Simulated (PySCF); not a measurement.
# C₄H₆F₂O: core binding energies at several levels of theory, part 4 of 4

PySCF 2.14.0. Atoms count from 0. The steps go on from the part before.

### Step 9. Core-electron binding energies: SCAN, X2C

Job settings and geometry (Å):

```
{"job": {"kind": "xps", "basis": "def2-TZVP"}, "charge": 0, "multiplicity": 1}
C     -0.375780     1.194700    -0.650202
C     -0.421207     0.039186     0.013434
C     -1.667049    -0.764205     0.230969
F     -2.762572    -0.130761    -0.272946
O      0.626692    -0.608869     0.597029
C      1.903999    -0.232603     0.248921
F      2.245578     0.961525     0.805973
H     -1.299522     1.574628    -1.085000
H      0.536174     1.784338    -0.739960
H     -1.558232    -1.752239    -0.252213
H     -1.800579    -0.936852     1.313878
H      2.576132    -1.008525     0.644647
H      1.994955    -0.136314    -0.848977
```

With the program's defaults for keys left out, this is: delta-SCF UKS SCAN, def2-TZVP on the ionised atom, pcseg-1 elsewhere, spin-free X2C.

The program printed:

```text
ground state, core basis on atom 0 (C), 145 functions
  cycle   1  E = -430.87468078  |g| = 7.16e-01
  cycle   2  E = -430.73885325  |g| = 1.12e+00
  cycle   3  E = -430.96318315  |g| = 1.41e-01
  cycle   4  E = -430.96676027  |g| = 7.52e-02
  cycle   5  E = -430.96796783  |g| = 2.25e-02
  cycle   6  E = -430.96807781  |g| = 5.01e-03
  cycle   7  E = -430.96808418  |g| = 1.80e-03
  cycle   8  E = -430.96808517  |g| = 5.91e-04
  cycle   9  E = -430.96808532  |g| = 2.11e-04
  E(ground) = -430.97416703 Eh
hole in C 1s of atom 0
  cycle   1  E = -419.73235256  |g| = 1.47e+00
  cycle   2  E = -419.05026658  |g| = 1.69e+00
  cycle   3  E = -420.14369790  |g| = 5.81e-01
  cycle   4  E = -420.23982823  |g| = 3.61e-01
  cycle   5  E = -420.28786889  |g| = 8.28e-02
  cycle   6  E = -420.29032526  |g| = 3.04e-02
  cycle   7  E = -420.29068105  |g| = 7.48e-03
  cycle   8  E = -420.29071394  |g| = 3.92e-03
  cycle   9  E = -420.29072970  |g| = 1.77e-03
  cycle  10  E = -420.29073485  |g| = 1.29e-03
  cycle  11  E = -420.29073634  |g| = 4.21e-04
  E(ion) = -420.29627700 Eh   <S^2> = 0.7770   hole on atom = 1.000   binding energy = 290.560 eV
ground state, core basis on atom 1 (C), 145 functions
  cycle   1  E = -430.97112801  |g| = 2.86e-02
  cycle   2  E = -430.97058759  |g| = 5.25e-02
  cycle   3  E = -430.97132067  |g| = 1.00e-02
  cycle   4  E = -430.97134394  |g| = 2.75e-03
  cycle   5  E = -430.97134285  |g| = 8.69e-04
  cycle   6  E = -430.97134423  |g| = 2.98e-04
  E(ground) = -430.97768726 Eh
hole in C 1s of atom 1
  cycle   1  E = -419.65459559  |g| = 1.48e+00
  cycle   2  E = -418.35516186  |g| = 2.11e+00
  cycle   3  E = -420.04155921  |g| = 6.08e-01
  cycle   4  E = -420.12674339  |g| = 4.15e-01
  cycle   5  E = -420.20139245  |g| = 1.30e-01
  cycle   6  E = -420.20779678  |g| = 4.51e-02
  cycle   7  E = -420.20875313  |g| = 1.39e-02
  cycle   8  E = -420.20897659  |g| = 9.05e-03
  cycle   9  E = -420.20916650  |g| = 7.06e-03
  cycle  10  E = -420.20928176  |g| = 4.04e-03
  cycle  11  E = -420.20931989  |g| = 2.35e-03
  cycle  12  E = -420.20932600  |g| = 1.03e-03
  cycle  13  E = -420.20932706  |g| = 7.47e-04
  cycle  14  E = -420.20932756  |g| = 1.84e-04
  E(ion) = -420.21402121 Eh   <S^2> = 0.8398   hole on atom = 1.000   binding energy = 292.894 eV
ground state, core basis on atom 2 (C), 145 functions
  cycle   1  E = -430.96983776  |g| = 2.95e-02
  cycle   2  E = -430.96951330  |g| = 4.73e-02
  cycle   3  E = -430.96999151  |g| = 1.00e-02
  cycle   4  E = -430.97001416  |g| = 4.08e-03
  cycle   5  E = -430.97001808  |g| = 1.24e-03
  cycle   6  E = -430.97001567  |g| = 2.69e-04
  E(ground) = -430.97525388 Eh
hole in C 1s of atom 2
  cycle   1  E = -419.63698913  |g| = 1.46e+00
  cycle   2  E = -416.10793130  |g| = 2.58e+00
  cycle   3  E = -419.73621594  |g| = 1.04e+00
  cycle   4  E = -420.08811524  |g| = 4.37e-01
  cycle   5  E = -420.15586024  |g| = 1.78e-01
  cycle   6  E = -420.16514870  |g| = 8.30e-02
  cycle   7  E = -420.16748420  |g| = 3.11e-02
  cycle   8  E = -420.16786702  |g| = 1.10e-02
  cycle   9  E = -420.16791889  |g| = 4.93e-03
  cycle  10  E = -420.16793471  |g| = 1.84e-03
  cycle  11  E = -420.16794198  |g| = 1.15e-03
  cycle  12  E = -420.16794479  |g| = 8.87e-04
  cycle  13  E = -420.16794709  |g| = 7.72e-04
  cycle  14  E = -420.16795136  |g| = 6.79e-04
  cycle  15  E = -420.16795545  |g| = 6.40e-04
  cycle  16  E = -420.16796085  |g| = 2.42e-04
  E(ion) = -420.17346575 Eh   <S^2> = 0.7742   hole on atom = 1.000   binding energy = 293.932 eV
ground state, core basis on atom 3 (F), 145 functions
  cycle   1  E = -431.00567767  |g| = 5.38e-02
  cycle   2  E = -431.00522725  |g| = 7.31e-02
  cycle   3  E = -431.00595730  |g| = 1.25e-02
  cycle   4  E = -431.00597511  |g| = 6.55e-03
  cycle   5  E = -431.00598503  |g| = 1.97e-03
  cycle   6  E = -431.00598513  |g| = 1.79e-04
  E(ground) = -431.01317938 Eh
hole in F 1s of atom 3
  cycle   1  E = -404.65345363  |g| = 2.45e+00
  cycle   2  E = -403.21171711  |g| = 2.29e+00
  cycle   3  E = -404.78979531  |g| = 1.18e+00
  cycle   4  E = -405.46921539  |g| = 3.34e-01
  cycle   5  E = -405.48540475  |g| = 2.18e-01
  cycle   6  E = -405.50405109  |g| = 8.93e-02
  cycle   7  E = -405.50736364  |g| = 3.60e-02
  cycle   8  E = -405.50789195  |g| = 7.65e-03
  cycle   9  E = -405.50791627  |g| = 3.17e-03
  cycle  10  E = -405.50791969  |g| = 8.16e-04
  cycle  11  E = -405.50792019  |g| = 4.25e-04
  E(ion) = -405.52083503 Eh   <S^2> = 0.7563   hole on atom = 1.000   binding energy = 693.682 eV
ground state, core basis on atom 4 (O), 145 functions
  cycle   1  E = -430.99110058  |g| = 7.01e-02
  cycle   2  E = -430.98920797  |g| = 1.24e-01
  cycle   3  E = -430.99178088  |g| = 1.76e-02
  cycle   4  E = -430.99184710  |g| = 5.69e-03
  cycle   5  E = -430.99185492  |g| = 8.62e-04
  cycle   6  E = -430.99185588  |g| = 3.58e-04
  E(ground) = -430.99605282 Eh
hole in O 1s of atom 4
  cycle   1  E = -410.33270325  |g| = 2.14e+00
  cycle   2  E = -409.38300352  |g| = 2.27e+00
  cycle   3  E = -410.80204240  |g| = 8.53e-01
  cycle   4  E = -411.00705695  |g| = 5.13e-01
  cycle   5  E = -411.12542502  |g| = 1.04e-01
  cycle   6  E = -411.12868305  |g| = 5.83e-02
  cycle   7  E = -411.12999033  |g| = 1.03e-02
  cycle   8  E = -411.13002331  |g| = 4.47e-03
  cycle   9  E = -411.13003414  |g| = 8.66e-04
  cycle  10  E = -411.13003458  |g| = 7.10e-04
  cycle  11  E = -411.13003628  |g| = 5.01e-04
  cycle  12  E = -411.13003792  |g| = 3.90e-04
  E(ion) = -411.13462403 Eh   <S^2> = 0.7612   hole on atom = 1.000   binding energy = 540.457 eV
ground state, core basis on atom 5 (C), 145 functions
  cycle   1  E = -430.97011384  |g| = 6.72e-02
  cycle   2  E = -430.96814305  |g| = 1.22e-01
  cycle   3  E = -430.97082405  |g| = 1.45e-02
  cycle   4  E = -430.97087035  |g| = 5.01e-03
  cycle   5  E = -430.97087681  |g| = 9.37e-04
  cycle   6  E = -430.97087724  |g| = 3.99e-04
  E(ground) = -430.97610912 Eh
hole in C 1s of atom 5
  cycle   1  E = -419.58877169  |g| = 1.46e+00
  cycle   2  E = -413.91828029  |g| = 3.43e+00
  cycle   3  E = -419.75474578  |g| = 9.61e-01
  cycle   4  E = -420.01935063  |g| = 5.16e-01
  cycle   5  E = -420.09862202  |g| = 1.82e-01
  cycle   6  E = -420.10911892  |g| = 8.44e-02
  cycle   7  E = -420.11245994  |g| = 3.14e-02
  cycle   8  E = -420.11288996  |g| = 9.08e-03
  cycle   9  E = -420.11291716  |g| = 5.42e-03
  cycle  10  E = -420.11293483  |g| = 1.94e-03
  cycle  11  E = -420.11293722  |g| = 1.20e-03
  cycle  12  E = -420.11293905  |g| = 6.33e-04
  cycle  13  E = -420.11293942  |g| = 3.24e-04
  E(ion) = -420.11809330 Eh   <S^2> = 0.7724   hole on atom = 1.000   binding energy = 295.462 eV
ground state, core basis on atom 6 (F), 145 functions
  cycle   1  E = -431.00497847  |g| = 5.41e-02
  cycle   2  E = -431.00452670  |g| = 7.28e-02
  cycle   3  E = -431.00524973  |g| = 1.37e-02
  cycle   4  E = -431.00527169  |g| = 5.91e-03
  cycle   5  E = -431.00528199  |g| = 1.85e-03
  cycle   6  E = -431.00527986  |g| = 2.90e-04
  E(ground) = -431.01295722 Eh
hole in F 1s of atom 6
  cycle   1  E = -404.64580299  |g| = 2.46e+00
  cycle   2  E = -403.64479439  |g| = 2.23e+00
  cycle   3  E = -405.08477221  |g| = 8.97e-01
  cycle   4  E = -405.47516128  |g| = 2.71e-01
  cycle   5  E = -405.49727409  |g| = 1.25e-01
  cycle   6  E = -405.50188434  |g| = 8.78e-02
  cycle   7  E = -405.50570790  |g| = 1.30e-02
  cycle   8  E = -405.50576606  |g| = 4.76e-03
  cycle   9  E = -405.50577439  |g| = 1.28e-03
  cycle  10  E = -405.50577383  |g| = 5.50e-04
  cycle  11  E = -405.50577444  |g| = 2.39e-04
  E(ion) = -405.51925728 Eh   <S^2> = 0.7566   hole on atom = 1.000   binding energy = 693.719 eV
```

Run time: 57 s. Hardware: 1 thread of Arm Neoverse V1, shared host; peak memory 0.61 GiB.

Binding energies by hole, beside the orbital energy of the ground state; the difference holds orbital relaxation and, for a density functional, its self-interaction error:

```
     hole  stands for                                    environment  ΔSCF (eV)  −ε (eV)   ⟨S²⟩
C1s on C0          C0  β carbon of an enol-ether or enamine type C=C     290.56    273.4  0.777
C1s on C1          C1                   alkene carbon bearing oxygen     292.89    275.6  0.840
C1s on C2          C2                    allylic sp3 CH2 bonded to F     293.93    276.0  0.774
F1s on F3          F3                      fluorine on an sp3 carbon     693.68    666.7  0.756
O1s on O4          O4                                   ether oxygen     540.46    518.1  0.761
C1s on C5          C5                      sp3 CH2 bonded to F and O     295.46    277.3  0.772
F1s on F6          F6                      fluorine on an sp3 carbon     693.72    666.9  0.757
```

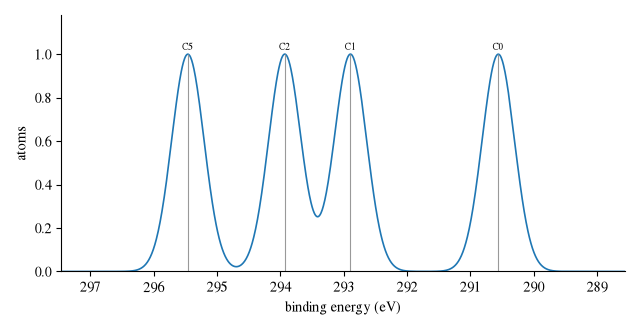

The C1s photoelectron lines, weighted by the number of atoms. Lines are broadened to a width of 0.60 eV (Gaussian).

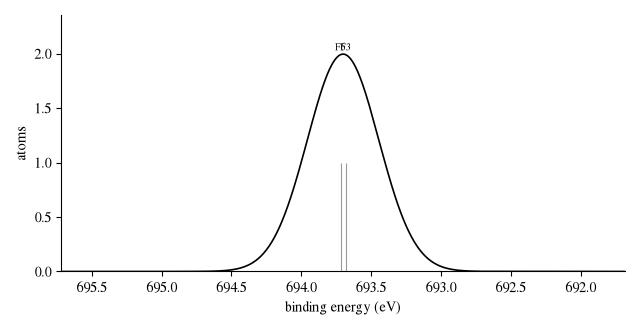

The F1s photoelectron lines, weighted by the number of atoms. Lines are broadened to a width of 0.60 eV (Gaussian).

### Step 10. Core holes by ΔSCF: SCAN, non-relativistic

Settings changed since step 9:

```diff
@@ -1,2 +1,2 @@
-{"job": {"kind": "xps", "basis": "def2-TZVP"}, "charge": 0, "multiplicity": 1}
+{"job": {"kind": "xps", "x2c": false}, "charge": 0, "multiplicity": 1}
 C     -0.375780     1.194700    -0.650202
```

Level: delta-SCF UKS SCAN, pcX-2 on the ionised atom, pcseg-1 elsewhere, non-relativistic.

The program printed:

```text
ground state, core basis on atom 0 (C), 159 functions
  cycle   1  E = -430.60231636  |g| = 7.10e-01
  cycle   2  E = -430.46954578  |g| = 1.10e+00
  cycle   3  E = -430.68867855  |g| = 1.43e-01
  cycle   4  E = -430.69224364  |g| = 7.89e-02
  cycle   5  E = -430.69358080  |g| = 2.32e-02
  cycle   6  E = -430.69369515  |g| = 5.46e-03
  cycle   7  E = -430.69370076  |g| = 2.01e-03
  cycle   8  E = -430.69370259  |g| = 6.99e-04
  cycle   9  E = -430.69370227  |g| = 2.19e-04
  E(ground) = -430.69935795 Eh
hole in C 1s of atom 0
  cycle   1  E = -419.46002926  |g| = 1.51e+00
  cycle   2  E = -418.72506232  |g| = 1.86e+00
  cycle   3  E = -419.92574098  |g| = 5.17e-01
  cycle   4  E = -419.97197259  |g| = 4.04e-01
  cycle   5  E = -420.03303443  |g| = 7.90e-02
  cycle   6  E = -420.03510102  |g| = 2.94e-02
  cycle   7  E = -420.03542815  |g| = 8.82e-03
  cycle   8  E = -420.03546188  |g| = 4.57e-03
  cycle   9  E = -420.03547420  |g| = 1.63e-03
  cycle  10  E = -420.03547688  |g| = 1.27e-03
  cycle  11  E = -420.03547870  |g| = 3.44e-04
  E(ion) = -420.04095700 Eh   <S^2> = 0.7779   hole on atom = 1.000   binding energy = 290.030 eV
ground state, core basis on atom 1 (C), 159 functions
  cycle   1  E = -430.69662334  |g| = 4.48e-02
  cycle   2  E = -430.69623042  |g| = 4.51e-02
  cycle   3  E = -430.69656471  |g| = 2.88e-02
  cycle   4  E = -430.69676719  |g| = 7.46e-03
  cycle   5  E = -430.69677938  |g| = 1.34e-03
  cycle   6  E = -430.69678239  |g| = 3.68e-04
  E(ground) = -430.70277558 Eh
hole in C 1s of atom 1
  cycle   1  E = -419.38116879  |g| = 1.52e+00
  cycle   2  E = -418.00045919  |g| = 2.29e+00
  cycle   3  E = -419.82361787  |g| = 5.43e-01
  cycle   4  E = -419.86132092  |g| = 4.42e-01
  cycle   5  E = -419.94536477  |g| = 1.25e-01
  cycle   6  E = -419.95112874  |g| = 4.20e-02
  cycle   7  E = -419.95192285  |g| = 1.51e-02
  cycle   8  E = -419.95213157  |g| = 9.13e-03
  cycle   9  E = -419.95226486  |g| = 6.56e-03
  cycle  10  E = -419.95237544  |g| = 4.02e-03
  cycle  11  E = -419.95242387  |g| = 2.69e-03
  cycle  12  E = -419.95243392  |g| = 1.10e-03
  cycle  13  E = -419.95243455  |g| = 8.38e-04
  cycle  14  E = -419.95243411  |g| = 2.48e-04
  E(ion) = -419.95720745 Eh   <S^2> = 0.8416   hole on atom = 1.000   binding energy = 292.402 eV
ground state, core basis on atom 2 (C), 159 functions
  cycle   1  E = -430.69608859  |g| = 4.33e-02
  cycle   2  E = -430.69592500  |g| = 3.50e-02
  cycle   3  E = -430.69604257  |g| = 2.57e-02
  cycle   4  E = -430.69618766  |g| = 8.28e-03
  cycle   5  E = -430.69620446  |g| = 1.51e-03
  cycle   6  E = -430.69620179  |g| = 3.84e-04
  E(ground) = -430.70113717 Eh
hole in C 1s of atom 2
  cycle   1  E = -419.36410184  |g| = 1.50e+00
  cycle   2  E = -415.76202108  |g| = 2.74e+00
  cycle   3  E = -419.51574086  |g| = 1.00e+00
  cycle   4  E = -419.84352873  |g| = 4.17e-01
  cycle   5  E = -419.90023558  |g| = 1.68e-01
  cycle   6  E = -419.90793850  |g| = 7.67e-02
  cycle   7  E = -419.90992709  |g| = 3.01e-02
  cycle   8  E = -419.91027323  |g| = 1.23e-02
  cycle   9  E = -419.91033688  |g| = 4.94e-03
  cycle  10  E = -419.91035198  |g| = 1.82e-03
  cycle  11  E = -419.91035890  |g| = 1.20e-03
  cycle  12  E = -419.91036320  |g| = 9.68e-04
  cycle  13  E = -419.91036647  |g| = 8.39e-04
  cycle  14  E = -419.91037039  |g| = 7.26e-04
  cycle  15  E = -419.91037573  |g| = 6.36e-04
  cycle  16  E = -419.91038035  |g| = 3.45e-04
  E(ion) = -419.91587835 Eh   <S^2> = 0.7755   hole on atom = 1.000   binding energy = 293.482 eV
ground state, core basis on atom 3 (F), 159 functions
  cycle   1  E = -430.73291664  |g| = 6.10e-02
  cycle   2  E = -430.73273849  |g| = 4.65e-02
  cycle   3  E = -430.73292434  |g| = 3.04e-02
  cycle   4  E = -430.73304067  |g| = 7.22e-03
  cycle   5  E = -430.73305200  |g| = 1.72e-03
  cycle   6  E = -430.73305320  |g| = 3.77e-04
  E(ground) = -430.74052868 Eh
hole in F 1s of atom 3
  cycle   1  E = -404.40553241  |g| = 2.57e+00
  cycle   2  E = -402.92448483  |g| = 2.55e+00
  cycle   3  E = -404.64670225  |g| = 1.12e+00
  cycle   4  E = -405.24688310  |g| = 3.34e-01
  cycle   5  E = -405.26511067  |g| = 2.08e-01
  cycle   6  E = -405.28214178  |g| = 7.75e-02
  cycle   7  E = -405.28452067  |g| = 3.38e-02
  cycle   8  E = -405.28500717  |g| = 6.18e-03
  cycle   9  E = -405.28502143  |g| = 3.03e-03
  cycle  10  E = -405.28502525  |g| = 7.82e-04
  cycle  11  E = -405.28502414  |g| = 3.99e-04
  E(ion) = -405.29805990 Eh   <S^2> = 0.7569   hole on atom = 1.000   binding energy = 692.325 eV
ground state, core basis on atom 4 (O), 159 functions
  cycle   1  E = -430.71873952  |g| = 8.32e-02
  cycle   2  E = -430.71702982  |g| = 1.19e-01
  cycle   3  E = -430.71929117  |g| = 2.69e-02
  cycle   4  E = -430.71936017  |g| = 1.93e-02
  cycle   5  E = -430.71944843  |g| = 1.54e-03
  cycle   6  E = -430.71944899  |g| = 4.03e-04
  E(ground) = -430.72334824 Eh
hole in O 1s of atom 4
  cycle   1  E = -410.07431035  |g| = 2.23e+00
  cycle   2  E = -409.08569441  |g| = 2.50e+00
  cycle   3  E = -410.61781773  |g| = 7.91e-01
  cycle   4  E = -410.74984806  |g| = 5.55e-01
  cycle   5  E = -410.89140712  |g| = 9.62e-02
  cycle   6  E = -410.89390984  |g| = 5.77e-02
  cycle   7  E = -410.89518571  |g| = 1.17e-02
  cycle   8  E = -410.89523048  |g| = 4.48e-03
  cycle   9  E = -410.89524227  |g| = 9.78e-04
  cycle  10  E = -410.89524317  |g| = 7.44e-04
  cycle  11  E = -410.89524473  |g| = 4.92e-04
  E(ion) = -410.89917263 Eh   <S^2> = 0.7617   hole on atom = 1.000   binding energy = 539.443 eV
ground state, core basis on atom 5 (C), 159 functions
  cycle   1  E = -430.69606500  |g| = 7.65e-02
  cycle   2  E = -430.69400874  |g| = 1.24e-01
  cycle   3  E = -430.69674116  |g| = 1.99e-02
  cycle   4  E = -430.69677268  |g| = 1.58e-02
  cycle   5  E = -430.69683665  |g| = 1.54e-03
  cycle   6  E = -430.69683435  |g| = 5.69e-04
  cycle   7  E = -430.69683777  |g| = 1.09e-04
  E(ground) = -430.70174227 Eh
hole in C 1s of atom 5
  cycle   1  E = -419.31541191  |g| = 1.49e+00
  cycle   2  E = -413.47575989  |g| = 3.62e+00
  cycle   3  E = -419.50899878  |g| = 9.52e-01
  cycle   4  E = -419.76310705  |g| = 5.20e-01
  cycle   5  E = -419.84047247  |g| = 1.79e-01
  cycle   6  E = -419.85085398  |g| = 8.16e-02
  cycle   7  E = -419.85395331  |g| = 3.08e-02
  cycle   8  E = -419.85436064  |g| = 9.71e-03
  cycle   9  E = -419.85439305  |g| = 5.48e-03
  cycle  10  E = -419.85440832  |g| = 1.93e-03
  cycle  11  E = -419.85441123  |g| = 1.14e-03
  cycle  12  E = -419.85441277  |g| = 6.64e-04
  cycle  13  E = -419.85441317  |g| = 3.30e-04
  E(ion) = -419.85960763 Eh   <S^2> = 0.7739   hole on atom = 1.000   binding energy = 295.030 eV
ground state, core basis on atom 6 (F), 159 functions
  cycle   1  E = -430.73213171  |g| = 6.04e-02
  cycle   2  E = -430.73197940  |g| = 4.32e-02
  cycle   3  E = -430.73211348  |g| = 3.20e-02
  cycle   4  E = -430.73224551  |g| = 5.62e-03
  cycle   5  E = -430.73225136  |g| = 1.53e-03
  cycle   6  E = -430.73225321  |g| = 4.59e-04
  E(ground) = -430.74022459 Eh
hole in F 1s of atom 6
  cycle   1  E = -404.39774437  |g| = 2.57e+00
  cycle   2  E = -403.35607788  |g| = 2.49e+00
  cycle   3  E = -404.90325504  |g| = 8.55e-01
  cycle   4  E = -405.24115931  |g| = 3.05e-01
  cycle   5  E = -405.27638931  |g| = 1.08e-01
  cycle   6  E = -405.27943801  |g| = 7.81e-02
  cycle   7  E = -405.28253385  |g| = 1.60e-02
  cycle   8  E = -405.28262088  |g| = 5.35e-03
  cycle   9  E = -405.28263001  |g| = 1.47e-03
  cycle  10  E = -405.28263158  |g| = 5.75e-04
  cycle  11  E = -405.28263217  |g| = 2.69e-04
  E(ion) = -405.29615196 Eh   <S^2> = 0.7573   hole on atom = 1.000   binding energy = 692.368 eV
```

Run time: 61 s. Hardware: 1 thread of Arm Neoverse V1, shared host; peak memory 0.61 GiB.

Binding energies by hole, beside the orbital energy of the ground state; the difference holds orbital relaxation and, for a density functional, its self-interaction error:

```
     hole  stands for                                    environment  ΔSCF (eV)  −ε (eV)   ⟨S²⟩
C1s on C0          C0  β carbon of an enol-ether or enamine type C=C     290.03    273.4  0.778
C1s on C1          C1                   alkene carbon bearing oxygen     292.40    275.6  0.842
C1s on C2          C2                    allylic sp3 CH2 bonded to F     293.48    276.0  0.776
F1s on F3          F3                      fluorine on an sp3 carbon     692.32    666.1  0.757
O1s on O4          O4                                   ether oxygen     539.44    517.8  0.762
C1s on C5          C5                      sp3 CH2 bonded to F and O     295.03    277.4  0.774
F1s on F6          F6                      fluorine on an sp3 carbon     692.37    666.3  0.757
```

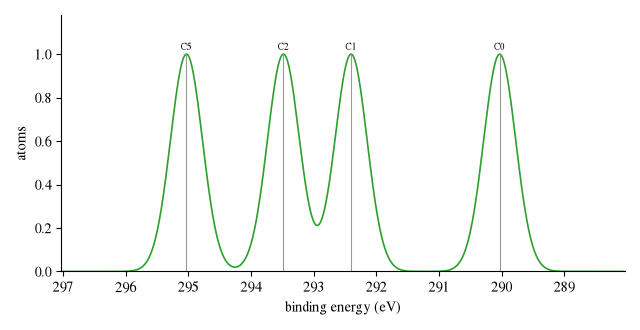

The C1s photoelectron lines, weighted by the number of atoms. Lines are broadened to a width of 0.60 eV (Gaussian).

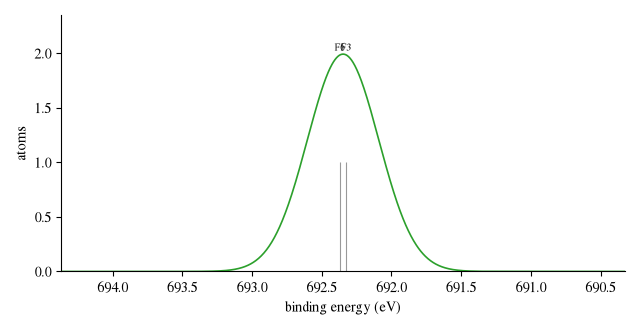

The F1s photoelectron lines, weighted by the number of atoms. Lines are broadened to a width of 0.60 eV (Gaussian).

### Step 11. Results

This closing draws on all 4 parts.

| quantity | value |
| --- | --- |
| point group | C1 |
| rotational constants (main isotopes) | 7.26, 1.35, 1.20 GHz |
| C1s binding energies, SCAN/pcX-2 | C5 295.13, C2 293.58, C1 292.50, C0 290.13 eV |
| F1s binding energies, SCAN/pcX-2 | F6 693.01, F3 692.97 eV |
| O1s binding energies, SCAN/pcX-2 | O4 539.82 eV |
| C1s binding energies, B3LYP/pcX-2 | C5 295.20, C2 293.64, C1 292.58, C0 290.27 eV |
| F1s binding energies, B3LYP/pcX-2 | F6 692.69, F3 692.63 eV |
| O1s binding energies, B3LYP/pcX-2 | O4 539.57 eV |
| C1s binding energies, PBE0/pcX-2 | C5 294.62, C2 293.07, C1 292.07, C0 289.71 eV |
| F1s binding energies, PBE0/pcX-2 | F6 692.10, F3 692.06 eV |
| O1s binding energies, PBE0/pcX-2 | O4 539.14 eV |
| C1s binding energies, PBE/pcX-2 | C5 293.99, C2 292.57, C1 291.55, C0 289.28 eV |
| F1s binding energies, PBE/pcX-2 | F3 691.81, F6 691.80 eV |
| O1s binding energies, PBE/pcX-2 | O4 538.79 eV |
| C1s binding energies, HF/pcX-2 (standing for 2 of 4 atoms) | C5 295.48, C0 290.02 eV |
| F1s binding energies, HF/pcX-2 | F6 692.20, F3 692.02 eV |
| O1s binding energies, HF/pcX-2 | O4 539.18 eV |
| C1s binding energies, SCAN/pcX-1 | C5 295.15, C2 293.58, C1 292.54, C0 290.17 eV |
| F1s binding energies, SCAN/pcX-1 | F6 693.13, F3 693.09 eV |
| O1s binding energies, SCAN/pcX-1 | O4 539.91 eV |
| C1s binding energies, SCAN/def2-TZVP | C5 295.46, C2 293.93, C1 292.89, C0 290.56 eV |
| F1s binding energies, SCAN/def2-TZVP | F6 693.72, F3 693.68 eV |
| O1s binding energies, SCAN/def2-TZVP | O4 540.46 eV |
| C1s binding energies, SCAN/pcX-2, non-relativistic | C5 295.03, C2 293.48, C1 292.40, C0 290.03 eV |
| F1s binding energies, SCAN/pcX-2, non-relativistic | F6 692.37, F3 692.32 eV |
| O1s binding energies, SCAN/pcX-2, non-relativistic | O4 539.44 eV |

**Reading.** Single values in the summary come from the first sound run of each kind (SCAN/pcX-2), which need not be the best level. The start of the PBE0/def2-SVP relaxation was shaken at random by about 0.01 Å, so part of the energy gained, and of the first lengths quoted, undoes that. The optimisation took 7 steps and gained 0.150 eV; among the close pairs (by a distance rule), C2–F3 changed most, from 1.326 to 1.362 Å. No frequency check was run at this level, so the end point may be a saddle. At SCAN/pcX-2: the F1s levels computed lie within 0.04 eV of one another, too close to rank. At B3LYP/pcX-2: C5 (sp3 CH2 bonded to F and O) binds its C1s electron 4.93 eV more tightly than C0 (β carbon of an enol-ether or enamine type C=C). At PBE/pcX-2: the F1s levels computed lie within 0.01 eV of one another, too close to rank. At HF/pcX-2: The F1s levels kept as sound span 0.19 eV, from F3 (fluorine on an sp3 carbon) up to F6 (fluorine on an sp3 carbon). At SCAN/def2-TZVP: The C1s levels kept as sound span 4.90 eV, from C0 (β carbon of an enol-ether or enamine type C=C) up to C5 (sp3 CH2 bonded to F and O). At SCAN/def2-TZVP: the F1s levels computed lie within 0.04 eV of one another, too close to rank. At SCAN/pcX-2, non-relativistic: C5 (sp3 CH2 bonded to F and O) binds its C1s electron 5.00 eV more tightly than C0 (β carbon of an enol-ether or enamine type C=C).
